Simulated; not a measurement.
# SiC/Be2C/HfN: a contact from a semiconductor to a metal, part 5 of 6

Wanted: barrier heights, local density of states and T(E) for SiC/Be2C/HfN. The semiconductor is SiC zinc blende(111), undoped, with its far face capped by hydrogen, and the metal is HfN rock salt(111), with Be2C fluorite(111) between them (whole trilayers). After relaxation the nearest pair at the metal is N–Be at 1.65 Å, along the normal. The common net has a side of 3.097 Å, which strains the semiconductor by +0.0 %, the layer between by +1.1 % and the metal by -3.3 %, against typed lattice constants near PBE's. The first steps treat the bulk crystals alone.

PBE DFT, plane waves, PAW files (the session's first sound run).

So far. Step 4 (Relaxation): The largest force component on a free atom ends at 0.029 eV/Å. The work functions of the outer faces are 3.10 and 7.93 eV. Step 5 (T(E) from the semiconductor into the metal, atomic …): The semiconductor's channels close between -0.90 and +0.55 eV. In the worse lead the potential repeats within 83 meV, which the program flags as too much for a lead, so the metal lead, which has this step, is on the short side.

### Step 6. The contact's transmission, atomic planes in the barrier 9, gap between the electrodes 10.47 Å

Level of this step: PBE DFT, plane waves, PAW files; ballistic transmission by layer matching between semi-infinite leads.

System of this step: SiC/Be2C/HfN. The cell holds 37 atoms: 10 C, 7 Si, 6 Be, 7 N, 6 Hf and 1 H. Its edges and angles: a = 3.097 Å, b = 3.097 Å, c = 57.390 Å, α = 90.0°, β = 90.0°, γ = 120.0°. Regions: left electrode, 14 atoms (7 C and 7 Si); barrier, 9 atoms (6 Be and 3 C); right electrode, 13 atoms (7 N and 6 Hf). Vacuum lies along c.

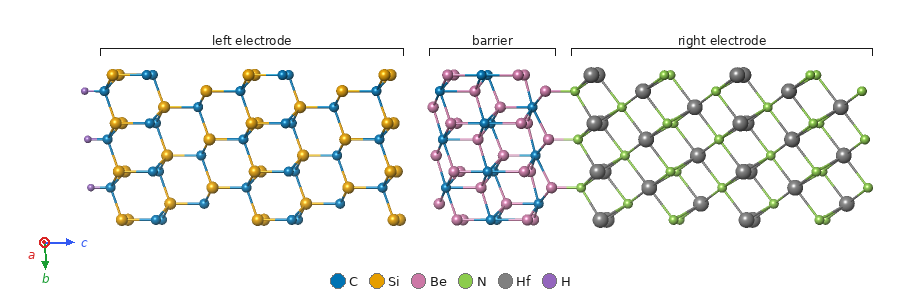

The cell of this step (carbon blue, silicon orange, beryllium pink, nitrogen green, hafnium grey, hydrogen purple). Bonds to atoms that aren't drawn are left out. 1×3×1 cells are drawn. Some periodic images of atoms are drawn too.

A thicker layer between them.

input.yaml reads:

```yaml
crystal:
  lattice:
    - [3.097, 0.0, 0.0]
    - [-1.5485, 2.6820806755, 0.0]
    - [0.0, 0.0, 57.3903557334]
  atoms:
    - { symbol: C, position: [0.66666667, 0.33333333, 0.1411386965] }
    - { symbol: Si, position: [0.0, 0.0, 0.1521529048] }
    - { symbol: C, position: [0.0, 0.0, 0.1851996262] }
    - { symbol: Si, position: [0.33333333, 0.66666667, 0.1962138346] }
    - { symbol: C, position: [0.33333333, 0.66666667, 0.229260556] }
    - { symbol: Si, position: [0.66666667, 0.33333333, 0.2402747643] }
    - { symbol: C, position: [0.66666667, 0.33333333, 0.2733214857] }
    - { symbol: Si, position: [0.0, 0.0, 0.284335694] }
    - { symbol: C, position: [0.0, 0.0, 0.3173824154] }
    - { symbol: Si, position: [0.33333333, 0.66666667, 0.3283966237] }
    - { symbol: C, position: [0.33333333, 0.66666667, 0.3614433451] }
    - { symbol: Si, position: [0.66666667, 0.33333333, 0.3724575535] }
    - { symbol: C, position: [0.66666667, 0.33333333, 0.4056501706] }
    - { symbol: Si, position: [0.0, 0.0, 0.4164994377] }
    - { symbol: Be, position: [0.33333333, 0.66666667, 0.4579184813] }
    - { symbol: C, position: [0.66666667, 0.33333333, 0.4674540134] }
    - { symbol: Be, position: [0.0, 0.0, 0.4781089997] }
    - { symbol: Be, position: [0.66666667, 0.33333333, 0.5014991373] }
    - { symbol: C, position: [0.0, 0.0, 0.510973758] }
    - { symbol: Be, position: [0.33333333, 0.66666667, 0.523252544] }
    - { symbol: Be, position: [0.0, 0.0, 0.5466083345] }
    - { symbol: C, position: [0.33333333, 0.66666667, 0.5546101039] }
    - { symbol: Be, position: [0.66666667, 0.33333333, 0.5701314907] }
    - { symbol: "N", position: [0.66666667, 0.33333333, 0.5988991349] }
    - { symbol: Hf, position: [0.0, 0.0, 0.6177937258] }
    - { symbol: "N", position: [0.33333333, 0.66666667, 0.6414766483] }
    - { symbol: Hf, position: [0.66666667, 0.33333333, 0.6651318121] }
    - { symbol: "N", position: [0.0, 0.0, 0.688786976] }
    - { symbol: Hf, position: [0.33333333, 0.66666667, 0.7124421399] }
    - { symbol: "N", position: [0.66666667, 0.33333333, 0.7360973038] }
    - { symbol: Hf, position: [0.0, 0.0, 0.7597524676] }
    - { symbol: "N", position: [0.33333333, 0.66666667, 0.7834076315] }
    - { symbol: Hf, position: [0.66666667, 0.33333333, 0.8070627954] }
    - { symbol: "N", position: [0.0, 0.0, 0.8307179592] }
    - { symbol: Hf, position: [0.33333333, 0.66666667, 0.8543731231] }
    - { symbol: "N", position: [0.66666667, 0.33333333, 0.878028287] }
    - { symbol: H, position: [0.66666667, 0.33333333, 0.121971713] }
kpoints:
  mp_grid: { grid: [12, 12, 1] }
scf:
  occupations: { method: fermi_dirac, width: 0.1 }
  max_iter: 150
hamiltonian:
  xc: pbe
efield:
  axis: 3
  dipole_correction: true
output:
  transmission:
    kmesh: [18, 18]
    e_range: [-2.5, 2.5]
    de: 0.05
    leads: [[5, 7], [29, 31]]
  dos: { projected: true, e_range: [-6, 5], de: 0.05 }
  write_potential: true
  write_density: true
  volumetric_format: npy
```

Run with:

```
dft run input.yaml --threads 4 --pin off --max-ram 10240MiB --backend cpu --events-out ev --progress --plain --runs-dir out
```

Numbers of over 12 decimals in the logs are rounded to 6 here.

The log of the run:

```text
[...]
Crystal: 37 atoms, lattice volume = 476.707 Å³
Basis set: ecut = 420 eV, 9263 PW (Γ)
Bands: 173, of which v1, the nominal top of the filled ones, is band 136 counted from 1 (135 counted from 0)
Symmetry: 6 space group operations
[...]
k-points: 19 of 144 (time reversal used)
[...]
SCF iter   1: F=—  HF=-104569.621847 eV  |F-HF|=—  |Δ(HF+E_count)|=         —  Δρ=1.61e-2  dr2=1.27e2  ethr=1.77e-3  p=-0.223 e·Å  D=-8.47e-2 V/Å  ΔV_dip=4.86 eV  dr2_dipole=7.98e1  V_vac-E_F(+/−)=7.52/2.68 eV  ⟨swp⟩=7.3  Hψ=15395  notcnv=0  defer=207
[...]
SCF iter  21: F=-104568.940772 eV  HF=-104568.940772 eV  |F-HF|=4.57e-8  |Δ(HF+E_count)|=  9.46e-10  Δρ=1.43e-6  dr2=5.11e-8  ethr=3.68e-11  p=-0.223 e·Å  D=-8.47e-2 V/Å  ΔV_dip=4.86 eV  dr2_dipole=3.82e-9  V_vac-E_F(+/−)=8.18/3.32 eV  ⟨swp⟩=20.4  Hψ=16849  notcnv=0
[...]
SCF 1 converged in 21 iterations: F = -104568.940772 eV  dr2 = 5.11e-8
[...]
transmission: 174 of 1702 steps passed
transmission: 342 of 1702 steps passed
[...]
transmission: 1702 of 1702 steps passed
[...]
SCF converged after 21 iterations
Free energy (F): -104568.940772 eV
[...]
Internal energy: -104568.694748 eV  (E = F + TS)
E sigma→0 (E₀):  -104568.817760 eV
Entropy (-TS):   -0.246024 eV (-6.649 meV/atom)
Fermi energy:    9.733539 eV
Dipole field:    D = -0.084641 V/Å  (p = -0.222982 e·Å, saw-weighted, corrected)
Work function:   Φ+ = 8.1817 eV   Φ− = 3.3243 eV
[...]
--- Band table (eV; the first three rows and the last of 19) ---
  k-point 0: bands = [... 132 lower, 9.6730, 10.0692, 10.1098, 10.1098, 10.4516, 10.4516, 10.7381, 10.7381, ... 33 higher]
  k-point 1: bands = [... 132 lower, 9.5809, 9.8533, 9.9850, 10.2510, 10.2535, 10.3016, 10.5332, 10.9435, ... 33 higher]
  k-point 2: bands = [... 132 lower, 9.3725, 9.5590, 9.6990, 9.8595, 10.1555, 10.6152, 10.7783, 10.9858, ... 33 higher]
  k-point 18: bands = [... 132 lower, 8.8676, 8.8724, 9.7148, 10.8346, 10.8663, 10.8848, 11.1828, 11.3778, ... 33 higher]
--- Transmission ---
  basis      : 73 plane waves across, 46 finite elements along
  points     : 37, standing for a mesh of 18 x 18
[...]
channels       : 0.000000e0 a spin
[...]
slowest decay  : 0.1768 /Å at (0.5000, 0.0000)
[...]
channels       : 1.185185e0 a spin
[...]
slowest decay  : 0.4006 /Å at (0.3333, 0.3333)
  junction   : crystal 0 to crystal 1, 16.95 to 41.05 Å
    transmission   : 0.000000e0 a spin
[...]
```

The job ended after 4.1 min (4 threads of Arm Neoverse V1, shared host; peak memory 3 GiB; 16 min of CPU time).

This step gave:

| Item | Value |
| --- | --- |
| free energy | -104568.9408 eV |
| Fermi energy | 9.734 eV |
| potential step in the lower lead | 14 meV |
| potential step in the upper lead | 82.8 meV |

One spin. Table of transmission, zone mean by energy, zero at the Fermi level:

| energy (eV) | transmission, zone mean |
| --- | --- |
| -2.5000 | 0.0172 |
| -2.2500 | 0.0813 |
| -2.2000 | 0.154 |
| -2.0000 | 0.126 |
| -1.9500 | 0.150 |
| -1.7500 | 0.0209 |
| -1.5500 | 0.0304 |
| -1.5000 | 0.00467 |
| -1.4000 | 0.0342 |
| -1.2500 | 0.00108 |
| -1.0000 | 7.4e-4 |
| -0.7500 | 0 |
| -0.5000 | 0 |
| -0.2500 | 0 |
| 0.0000 | 0 |
| 0.2500 | 0 |
| 0.5000 | 1.3e-6 |
| 0.7500 | 4.4e-5 |
| 1.0000 | 1.3e-4 |
| 1.2500 | 2.7e-4 |
| 1.5000 | 4.9e-4 |
| 1.7500 | 8.8e-4 |
| 2.0000 | 0.00152 |
| 2.2500 | 0.00285 |
| 2.5000 | 0.00445 |

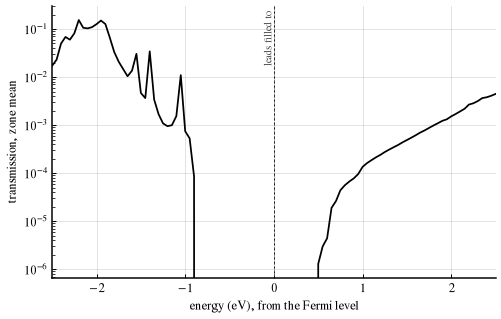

Transmission, zone mean against energy.

One spin. Table of open channels, zone mean by energy, zero at the Fermi level:

| energy (eV) | lower lead | upper lead |
| --- | --- | --- |
| -2.5000 | 1.52 | 0.287 |
| -2.2500 | 1.35 | 0.324 |
| -2.0000 | 1.17 | 0.417 |
| -1.7500 | 0.769 | 0.528 |
| -1.5000 | 0.583 | 0.620 |
| -1.2500 | 0.306 | 0.694 |
| -1.0000 | 0.139 | 0.864 |
| -0.7500 | 0 | 0.957 |
| -0.5000 | 0 | 1.03 |
| -0.2500 | 0 | 1.05 |
| 0.0000 | 0 | 1.19 |
| 0.2500 | 0 | 1.39 |
| 0.5000 | 0.00926 | 1.46 |
| 0.7500 | 0.0648 | 1.56 |
| 1.0000 | 0.120 | 1.59 |
| 1.2500 | 0.176 | 1.57 |
| 1.5000 | 0.213 | 1.70 |
| 1.7500 | 0.306 | 1.70 |
| 2.0000 | 0.361 | 1.65 |
| 2.2500 | 0.472 | 1.94 |
| 2.5000 | 0.602 | 2.21 |

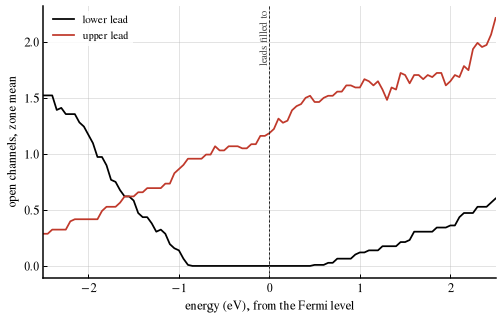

Open channels, zone mean against energy.

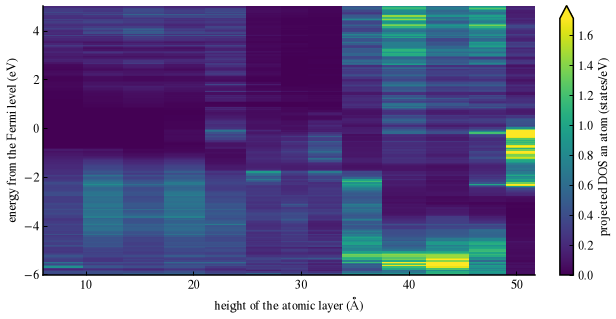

Projected DOS an atom over height of the atomic layer and energy from the Fermi level. Layers: H C Si C Si C Si C Si C Si C Si C Si Be C Be Be C Be Be C Be N Hf N Hf N Hf N Hf N Hf N Hf N; projections on atoms miss part of the total, and the computed bands can run out at the top of the range; a column is the mean of 3 neighbouring layers, the last of those left over.

The semiconductor's channels close between -0.90 and +0.50 eV. In the worse lead the potential repeats within 83 meV, which the program flags as too much for a lead, so the metal lead, which has this step, is on the short side. At one or more of this run's solves the program warned of density in the dipole ramp over its bound, where dipole, forces and levels can be off.

### Step 7. T(E) from the semiconductor into the metal, atomic planes in the barrier 12, gap between the electrodes 13.06 Å

System of this step: SiC/Be2C/HfN. The cell holds 40 atoms: 11 C, 7 Si, 8 Be, 7 N, 6 Hf and 1 H. Its edges and angles: a = 3.097 Å, b = 3.097 Å, c = 59.979 Å, α = 90.0°, β = 90.0°, γ = 120.0°. Regions: left electrode, 14 atoms (7 C and 7 Si); barrier, 12 atoms (8 Be and 4 C); right electrode, 13 atoms (7 N and 6 Hf). Vacuum lies along c.

A thicker layer between them.

input.yaml reads:

```yaml
crystal:
  lattice:
    - [3.097, 0.0, 0.0]
    - [-1.5485, 2.6820806755, 0.0]
    - [0.0, 0.0, 59.9791886049]
  atoms:
    - { symbol: C, position: [0.66666667, 0.33333333, 0.1350468419] }
    - { symbol: Si, position: [0.0, 0.0, 0.1455856529] }
    - { symbol: C, position: [0.0, 0.0, 0.1772060056] }
    - { symbol: Si, position: [0.33333333, 0.66666667, 0.1877448166] }
    - { symbol: C, position: [0.33333333, 0.66666667, 0.2193651693] }
    - { symbol: Si, position: [0.66666667, 0.33333333, 0.2299039803] }
    - { symbol: C, position: [0.66666667, 0.33333333, 0.261524333] }
    - { symbol: Si, position: [0.0, 0.0, 0.272063144] }
    - { symbol: C, position: [0.0, 0.0, 0.3036834967] }
    - { symbol: Si, position: [0.33333333, 0.66666667, 0.3142223077] }
    - { symbol: C, position: [0.33333333, 0.66666667, 0.3458426604] }
    - { symbol: Si, position: [0.66666667, 0.33333333, 0.3563814714] }
    - { symbol: C, position: [0.66666667, 0.33333333, 0.3881414226] }
    - { symbol: Si, position: [0.0, 0.0, 0.3985224116] }
    - { symbol: Be, position: [0.33333333, 0.66666667, 0.4381537189] }
    - { symbol: C, position: [0.66666667, 0.33333333, 0.4472776765] }
    - { symbol: Be, position: [0.0, 0.0, 0.4574727703] }
    - { symbol: Be, position: [0.66666667, 0.33333333, 0.4798533385] }
    - { symbol: C, position: [0.0, 0.0, 0.4889190138] }
    - { symbol: Be, position: [0.33333333, 0.66666667, 0.5006678206] }
    - { symbol: Be, position: [0.0, 0.0, 0.5230155241] }
    - { symbol: C, position: [0.33333333, 0.66666667, 0.5320811994] }
    - { symbol: Be, position: [0.66666667, 0.33333333, 0.5438300062] }
    - { symbol: Be, position: [0.33333333, 0.66666667, 0.5661777097] }
    - { symbol: C, position: [0.66666667, 0.33333333, 0.5738341053] }
    - { symbol: Be, position: [0.0, 0.0, 0.5886855551] }
    - { symbol: "N", position: [0.0, 0.0, 0.6162115249] }
    - { symbol: Hf, position: [0.33333333, 0.66666667, 0.634290584] }
    - { symbol: "N", position: [0.66666667, 0.33333333, 0.6569512997] }
    - { symbol: Hf, position: [0.0, 0.0, 0.679585455] }
    - { symbol: "N", position: [0.33333333, 0.66666667, 0.7022196103] }
    - { symbol: Hf, position: [0.66666667, 0.33333333, 0.7248537656] }
    - { symbol: "N", position: [0.0, 0.0, 0.7474879209] }
    - { symbol: Hf, position: [0.33333333, 0.66666667, 0.7701220762] }
    - { symbol: "N", position: [0.66666667, 0.33333333, 0.7927562315] }
    - { symbol: Hf, position: [0.0, 0.0, 0.8153903868] }
    - { symbol: "N", position: [0.33333333, 0.66666667, 0.8380245421] }
    - { symbol: Hf, position: [0.66666667, 0.33333333, 0.8606586974] }
    - { symbol: "N", position: [0.0, 0.0, 0.8832928527] }
    - { symbol: H, position: [0.66666667, 0.33333333, 0.1167071473] }
kpoints:
  mp_grid: { grid: [12, 12, 1] }
scf:
  occupations: { method: fermi_dirac, width: 0.1 }
  max_iter: 150
hamiltonian:
  xc: pbe
efield:
  axis: 3
  dipole_correction: true
output:
  transmission:
    kmesh: [18, 18]
    e_range: [-2.5, 2.5]
    de: 0.05
    leads: [[5, 7], [32, 34]]
  dos: { projected: true, e_range: [-6, 5], de: 0.05 }
  write_potential: true
  write_density: true
  volumetric_format: npy
```

The log of the run:

```text
[...]
Crystal: 40 atoms, lattice volume = 498.211 Å³
Basis set: ecut = 420 eV, 9681 PW (Γ)
Bands: 180, of which v1, the nominal top of the filled ones, is band 140 counted from 1 (139 counted from 0)
Symmetry: 6 space group operations
[...]
k-points: 19 of 144 (time reversal used)
[...]
points     : 37, standing for a mesh of 18 x 18
[...]
channels       : 0.000000e0 a spin
[...]
slowest decay  : 0.1723 /Å at (0.5000, 0.0000)
[...]
channels       : 1.185185e0 a spin
[...]
slowest decay  : 0.4006 /Å at (0.3333, 0.3333)
  junction   : crystal 0 to crystal 1, 16.95 to 43.64 Å
    transmission   : 0.000000e0 a spin
[...]
[key lines of the parts left out:]
SCF converged after 21 iterations
Free energy (F): -105006.036913 eV
Fermi energy:    9.697820 eV
Dipole field:    D = -0.081524 V/Å  (p = -0.224459 e·Å, saw-weighted, corrected)
Work function:   Φ+ = 8.1844 eV   Φ− = 3.2947 eV
```

Wall time 4.9 min (4 threads); peak memory 3.2 GiB.

The semiconductor's channels close between -0.95 and +0.50 eV. In the worse lead the potential repeats within 82 meV, which the program flags as too much for a lead, so the metal lead, which has this step, is on the short side. At one or more of this run's solves the program warned of density in the dipole ramp over its bound, where dipole, forces and levels can be off.

### Step 8. Side by side

Times are for 4 threads of Arm Neoverse V1, shared host. The runs compared:

| no. | gap between the electrodes (Å) | potential step in the lower lead (meV) | time | memory (GiB) |
| --- | --- | --- | --- | --- |
| 1 | 7.88 | 14.2 | 4.1 min | 2.8 |
| 2 | 10.47 | 14 | 4.1 min | 3.0 |
| 3 | 13.06 | 14.8 | 4.9 min | 3.2 |

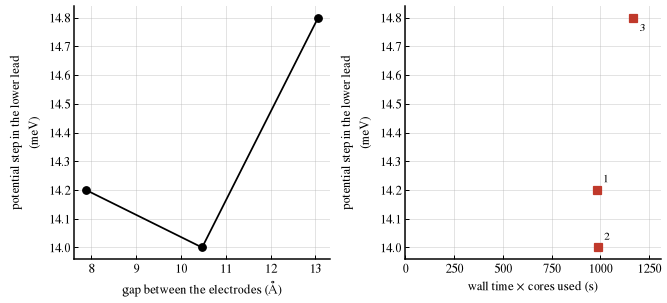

The series as plots; the last panel sets the first result against cost, with the runs numbered as in the table.

The runs together. Table of transmission, zone mean by energy, zero at the Fermi level:

| energy (eV) | 7.88 | 10.47 | 13.06 |
| --- | --- | --- | --- |
| -2.500 | 0.0671 | 0.0172 | 0.00655 |
| -2.400 | 0.0887 | 0.0498 | 0.0102 |
| -2.300 | 0.0650 | 0.0600 | 0.0723 |
| -2.200 | 0.0277 | 0.154 | 0.0393 |
| -2.000 | 0.0118 | 0.126 | 0.0162 |
| -1.600 | 0.00509 | 0.0136 | 0.102 |
| -1.500 | 0.00465 | 0.00467 | 0.0350 |
| -1.000 | 0.00523 | 7.4e-4 | 2.6e-4 |
| -0.500 | 0 | 0 | 0 |
| 0.000 | 0 | 0 | 0 |
| 0.500 | 0 | 1.3e-6 | 1.3e-6 |
| 1.000 | 2.6e-4 | 1.3e-4 | 2.8e-5 |
| 1.500 | 8.1e-4 | 4.9e-4 | 1.6e-4 |
| 2.000 | 0.00248 | 0.00152 | 9.7e-4 |
| 2.500 | 0.0108 | 0.00445 | 0.00629 |

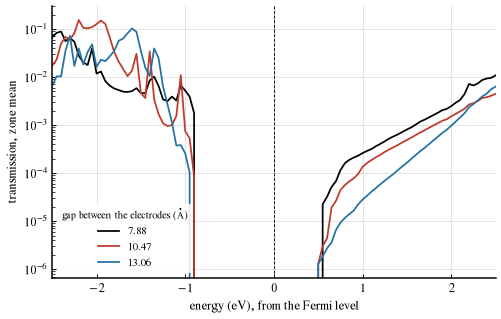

Transmission, zone mean against energy.

[end of part 5 of 6]

[Logs are printed without paths, hosts, clocks, repeated set-up lines and the standing remarks that a program may print on its own settings, such as how far it seeks lower states.]

[Hosts, paths, dates, database ids (printed as entryN), source tags and the programs' standing remarks are cut or masked in the printed files.]
